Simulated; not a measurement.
# ScBi (model cell, started as zinc blende): phonons and vibrational spectra, part 3 of 3

Wanted: phonon frequencies of ScBi (model cell, started as zinc blende) and what follows from them.

DFT PBEsol, scalar-relativistic, plane waves, norm-conserving pseudopotentials.

So far. Step 3 (Tight relaxation): The forces vanish by symmetry and the pressure is -0.002 GPa, within the tolerances set. The cell now holds 36.58 Å³/atom. Step 4 (Modes at Γ): Before it was imposed, the acoustic sum rule was missed by 8.8e-5 eV/Å² and the charge sum rule by 8.2e-4 e. Small misses are needed for a sound result but don't prove that mesh and cutoff are converged. The lowest optical mode is real, 189 cm⁻¹. The relaxed cell has a = 6.639 Å (conventional setting).

The structure was built from a prototype and need not be the compound's stable phase.

### 5. The dispersion (continued)

Frequencies (cm⁻¹) solved at each irreducible wavevector; negative means imaginary. Frequencies by wavevector, by row:

| q in reciprocal lattice units | star | mode 1 | mode 2 | mode 3 | mode 4 | mode 5 | mode 6 |
| --- | --- | --- | --- | --- | --- | --- | --- |
| 0 0 0 | 1 | 0 | 0 | 0 | 188.6 | 188.6 | 188.6 |
| 0 0 0.25 | 8 | 10.3 | 10.3 | 54.1 | 191.4 | 191.4 | 217.8 |
| 0 0 -0.5 | 4 | 15 | 15 | 77 | 194.4 | 194.4 | 215 |
| 0 0.25 0.25 | 6 | 14.6 | 14.6 | 61.3 | 191.1 | 191.1 | 215.6 |
| 0 0.25 -0.5 | 24 | 18.6 | 27.8 | 82.7 | 193.8 | 194.3 | 207.8 |
| 0 0.25 -0.25 | 12 | 15.9 | 28 | 75.6 | 193.2 | 194.2 | 209.2 |
| 0 -0.5 -0.5 | 3 | 20.3 | 20.3 | 89.6 | 193.3 | 193.3 | 210.6 |
| 0.25 -0.5 -0.25 | 6 | 27.5 | 29.5 | 89.4 | 194.4 | 195.7 | 201.1 |

Interpolated from a 4×4×4 q mesh, with the LO-TO term (at Γ the limit along the path; where Γ stands inside the path, tables give the limit on arrival). The phonon branches at the labelled points (cm⁻¹):

| point | branch 1 | branch 2 | branch 3 | branch 4 | branch 5 | branch 6 |
| --- | --- | --- | --- | --- | --- | --- |
| Γ | 0 | 0 | 0 | 189 | 189 | 219 |
| X | 20 | 20 | 90 | 193 | 193 | 211 |
| U | 17 | 30 | 89 | 194 | 195 | 205 |
| jump to K | 17 | 30 | 89 | 194 | 195 | 205 |
| Γ | 0 | 0 | 0 | 189 | 189 | 219 |
| L | 15 | 15 | 77 | 194 | 194 | 215 |
| W | 28 | 30 | 89 | 194 | 196 | 201 |
| X | 20 | 20 | 90 | 193 | 193 | 211 |

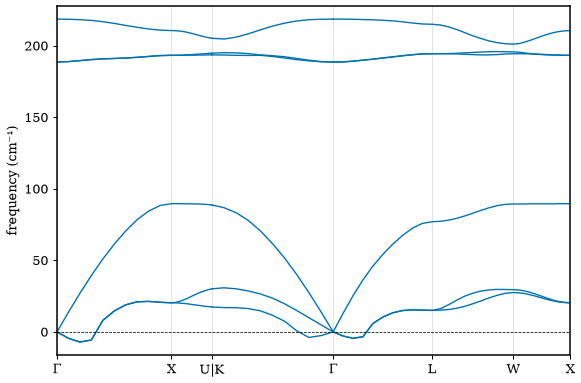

Phonon branches along the path.

The phonon density of states has structure finer than the step of the table below, so its rows give means over 10 cm⁻¹, whole bins alone (the curve runs from -7 to 219 cm⁻¹). Peaks (cm⁻¹: height): 21.0: 0.142, 193.0: 0.515, 209.0: 0.0783.

Tetrahedra on a 16×16×16 mesh, mean over bins of 2 cm-1. Interpolated from a 4×4×4 q mesh. The phonon density of states by wavenumber; means over each step:

| wavenumber (cm⁻¹) | phonon density of states (1/cm⁻¹/cell) |
| --- | --- |
| 0 | 0.00560 |
| 10 | 0.0246 |
| 20 | 0.118 |
| 30 | 0.0526 |
| 40 | 0.00262 |
| 50 | 0.00493 |
| 60 | 0.00899 |
| 70 | 0.0176 |
| 80 | 0.0392 |
| 90 | 0.0249 |
| 100 | 0 |
| 110 | 0 |
| 120 | 0 |
| 130 | 0 |
| 140 | 0 |
| 150 | 0 |
| 160 | 0 |
| 170 | 0 |
| 180 | 0 |
| 190 | 0.166 |
| 200 | 0.0463 |
| 210 | 0.0708 |

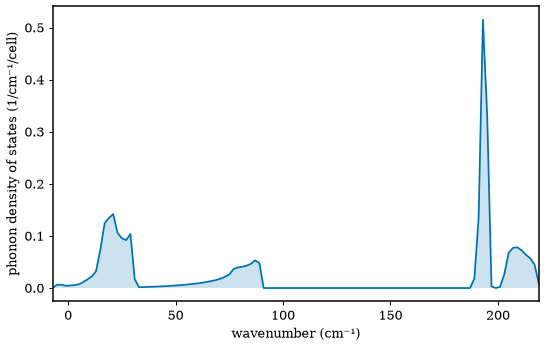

Phonon density of states, plotted against wavenumber.

The partial phonon density of states has structure finer than the step of the table below, so its rows give means over 20 cm⁻¹, whole bins alone (the curve runs from -16.9 to 235 cm⁻¹). Peaks (cm⁻¹: height): Bi 19.6: 0.110, 86.2: 0.047, 193.9: 0.0474; Sc 193.9: 0.280, 208.2: 0.0710.

Phonopy on the run's constants, 15x15x15 mesh, Gaussian sigma 2.0 cm-1. Interpolated from a 4×4×4 q mesh. Partial phonon density of states against wavenumber; means over each step; values in 1/cm⁻¹/cell:

| wavenumber (cm⁻¹) | Bi | Sc |
| --- | --- | --- |
| 0 | 0.00565 | 0.00114 |
| 20 | 0.0753 | 0.0129 |
| 40 | 0.00732 | 0.00117 |
| 60 | 0.00858 | 9.5e-4 |
| 80 | 0.0335 | 0.00130 |
| 100 | 0.00219 | 1.3e-5 |
| 120 | 0 | 0 |
| 140 | 0 | 0 |
| 160 | 0 | 0 |
| 180 | 0.00152 | 0.00823 |
| 200 | 0.0139 | 0.102 |
| 220 | 0.00207 | 0.0230 |

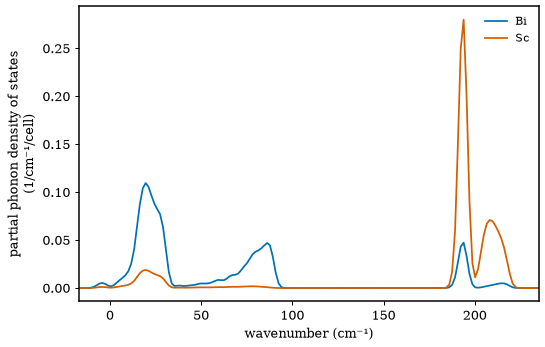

Partial phonon density of states against wavenumber.

Second derivatives of the energy by pair, one row for each kind of neighbour of each atom listed. Each entry sums the pair over the periodic images of the supercell that the q mesh stands for, and in a polar crystal it holds the long-range dipole part too. Force constants by pair, by row:

| atom | neighbour | distance (Å) | third of the trace (eV/Å²) | along the pair's line (eV/Å²) |
| --- | --- | --- | --- | --- |
| Sc1 | itself | 0 | 5.827 | – |
| Sc1 | Bi | 2.875 | -1.266 | -3.642 |
| Sc1 | Sc | 4.695 | -0.0348 | -0.2877 |
| Sc1 | Bi | 5.505 | -0.0359 | 0.0816 |
| Sc1 | Sc | 6.639 | -0.0199 | -0.0806 |
| Sc1 | Bi | 7.235 | 0.0386 | 0.0993 |
| Bi2 | itself | 0 | 5.076 | – |
| Bi2 | Sc | 2.875 | -1.266 | -3.642 |
| Bi2 | Bi | 4.695 | 0.0152 | -0.2352 |
| Bi2 | Sc | 5.505 | -0.0359 | 0.0816 |
| Bi2 | Bi | 6.639 | -0.0076 | -0.043 |
| Bi2 | Sc | 7.235 | 0.0386 | 0.0993 |

Symmetry leaves 8 wavevectors to solve. The lowest mode among them, the acoustic zeros apart, lies at q = (0, 0, 0.25) and is real, 10.3 cm⁻¹. Between them the interpolated path dips to 7i cm⁻¹.

### 6. Results

- space group after relaxation (within 0.01 Å): F-43m
- volume per atom: 36.6 Å³
- gap on the k-mesh: 1.29 eV
- highest optical mode at the zone centre (no LO-TO term): 189 cm⁻¹
- top of the zone-centre spectrum with the field: 219 cm⁻¹
- lowest optical zone-centre mode: 189 cm⁻¹
- mean high-frequency dielectric constant: 10.4
- mean static dielectric constant: 14.0
- largest Born charge (third of the trace): 2.64 e
- lowest mode on the q mesh (acoustic modes at Γ apart): 10.3 cm⁻¹
- highest frequency on the path or at a solved wavevector: 219 cm⁻¹
- imaginary modes on the 4×4×4 q mesh: none

**Reading.** No mode is imaginary at the 8 irreducible wavevectors solved, but between them the interpolated path dips to 7.1i cm⁻¹, so stability is not settled. Without the field, the optical modes at Γ form one degenerate level at 189 cm⁻¹. The highest mode in this list at Γ, 188.6 cm⁻¹, is mostly motion of Sc (82 % of the kinetic energy). With the macroscopic field of the longitudinal modes the top of the zone-centre spectrum lies at 219 cm⁻¹, against 189 cm⁻¹ without it. Lattice motion raises the mean dielectric constant from 10.38 to 13.96. The strongest infrared line is at 189 cm⁻¹. Averaged over orientations, the strongest Raman line at 532 nm and 300 K is at 189 cm⁻¹, among the modes without the field; their longitudinal partners can be Raman active too. The tensors are the static, non-resonant ones, while 532 nm light (2.33 eV) lies above the computed gap. The program warns that the interpolation holds no quadrupole term, so branches close to Γ can be off in this crystal. Spin-orbit coupling is left out, which can matter for the heavy elements here. The starting cell was built on a prototype and not taken from a measurement, so the phase need not exist. These are harmonic frequencies at zero temperature: anharmonic shifts, linewidths and thermal expansion are left out.

Measured cost of this study's runs, whether or not they are used above (PBEsol, ScBi, 2 atoms, cutoff 1061.2 eV), all on 4 threads of Arm Neoverse V2, shared host:

| run | k-mesh | q-mesh | wall time |
| --- | --- | --- | --- |
| cell relaxation | 6×6×6 | – | 6.5 s |
| cell relaxation | 8×8×8 | – | 5.9 s |
| DFPT phonons and Raman tensors | 8×8×8 | – | 3.2 min |
| DFPT phonons | 8×8×8 | 4×4×4 | 5.8 min |

[Hosts, paths, dates, database ids (printed as entryN), source tags and the programs' standing remarks are cut or masked in the printed files.]
